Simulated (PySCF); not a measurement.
C3H4FN: interaction-energy calculation

C3H4FN, SMILES C#CF.C=N, computed with PBE0-D3(BJ)/def2-TZVPD interaction energy, counterpoise and uncorrected, gas phase (PySCF 2.14.0).

The geometry comes from this level: PBE0-D3(BJ)/def2-SVPD.

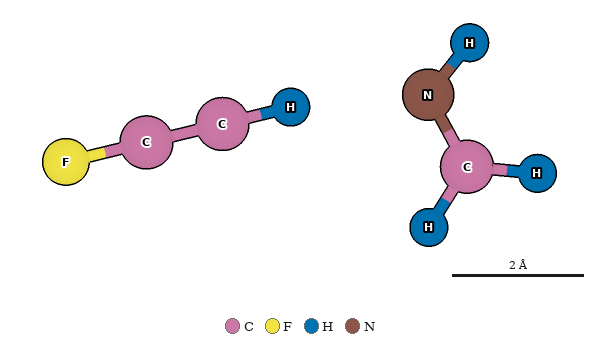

**Figure 1.** The input geometry (ball-and-stick view, seen on its broad side). Bond lengths as drawn: C–C 1.20 Å, C–F 1.28 Å, C–H 1.08 to 1.10 Å, C–N 1.26 Å and H–N 1.02 Å.

Input file
```
{"job": {"kind": "inter", "xc": "PBE0", "basis": "def2-TZVPD", "disp": "d3bj"}, "charge": 0, "multiplicity": 1, "parts": [{"atoms": "0-3", "charge": 0, "multiplicity": 1}, {"atoms": "4-8", "charge": 0, "multiplicity": 1}]}
C     -0.366393     0.280952     0.112678
C      0.634877    -0.388113     0.080179
F      1.696046    -1.096723     0.046555
H     -1.267503     0.881796     0.146911
C     -3.267033     2.356070    -1.319300
N     -3.024928     2.060525    -0.113904
H     -2.562378     2.030391    -2.097775
H     -4.150221     2.923537    -1.655801
H     -3.743493     2.409317     0.522818
```

The first line tells a small driver script what to run in PySCF; the rest is the geometry in Å.

Run on 1 CPU thread, shared host.

Run as:
```bash
OMP_NUM_THREADS=1 python <driver script> task.json out
```

The program's output
```
part 1, own basis, geometry of the cluster
coarse grid: 3880 points
cycle   1  E = -176.3892714612  dE =  4.425e-01  |g| = 4.416e-01  |ddm| = 3.604e+00
cycle   2  E = -176.3368882034  dE =  5.238e-02  |g| = 6.271e-01  |ddm| = 1.091e+00
cycle   3  E = -176.4187540215  dE = -8.187e-02  |g| = 1.760e-01  |ddm| = 6.527e-01
cycle   4  E = -176.4263208363  dE = -7.567e-03  |g| = 3.584e-02  |ddm| = 1.393e-01
cycle   5  E = -176.4264771722  dE = -1.563e-04  |g| = 1.062e-02  |ddm| = 5.801e-02
cycle   6  E = -176.4264972438  dE = -2.007e-05  |g| = 2.367e-03  |ddm| = 2.937e-02
cycle   7  E = -176.4264984702  dE = -1.226e-06  |g| = 1.682e-04  |ddm| = 4.459e-03
final grid: 39392 points
cycle   8  E = -176.4263976680  dE = -2.163e-05  |g| = 2.459e-03  |ddm| = 1.050e-01
cycle   9  E = -176.4263979482  dE = -2.802e-07  |g| = 2.115e-03  |ddm| = 1.173e-02
cycle  10  E = -176.4263989320  dE = -9.839e-07  |g| = 6.584e-04  |ddm| = 5.864e-03
[... 50 cycles left out ...]
cycle   2  E = -176.4264472756  dE = -8.664e-08  |g| = 1.274e-04  |ddm| = 3.374e-02
cycle   3  E = -176.4264472747  dE =  9.128e-10  |g| = 1.557e-04  |ddm| = 1.689e-03
cycle   4  E = -176.4264472792  dE = -4.543e-09  |g| = 3.056e-05  |ddm| = 2.083e-04
cycle   5  E = -176.4264472794  dE = -1.927e-10  |g| = 1.121e-05  |ddm| = 3.574e-05
converged SCF energy = -176.4264472794

part 2 in the basis of the cluster
final grid: 77712 points
cycle   1  E = -94.5509336855  dE = -8.740e-05  |g| = 8.103e-04  |ddm| = 1.571e+00
cycle   2  E = -94.5509341783  dE = -4.928e-07  |g| = 4.563e-04  |ddm| = 1.054e-01
cycle   3  E = -94.5509341809  dE = -2.517e-09  |g| = 4.689e-04  |ddm| = 5.660e-03
cycle   4  E = -94.5509342270  dE = -4.618e-08  |g| = 7.450e-05  |ddm| = 2.347e-03
cycle   5  E = -94.5509342284  dE = -1.369e-09  |g| = 4.771e-06  |ddm| = 1.537e-04
cycle   6  E = -94.5509342284  dE = -6.750e-12  |g| = 1.338e-06  |ddm| = 2.297e-05
converged SCF energy = -94.5509342284

Interaction energy (kcal/mol)
  counterpoise       -4.502
  uncorrected        -4.588
  dispersion part    -0.708
  deformation         0.253
  binding            -4.249

Decomposition of the uncorrected value (kcal/mol)
  electrostatic      -6.850
  Pauli               6.076
  orbital            -3.106
  dispersion         -0.708

Charge of each part in the cluster: -0.019 0.019
```

Summary

- outcome: converged
- total energy: −270.987112 hartree
- interaction energy, counterpoise-corrected: −4.50 kcal/mol
- HOMO: −7.71 eV
- LUMO: −0.99 eV
- dipole moment: 3.39 D
- wall time: 24 s
- peak memory: 0.62 GiB

Hardware used: one thread of Arm Neoverse V2. The machine was shared with other jobs.
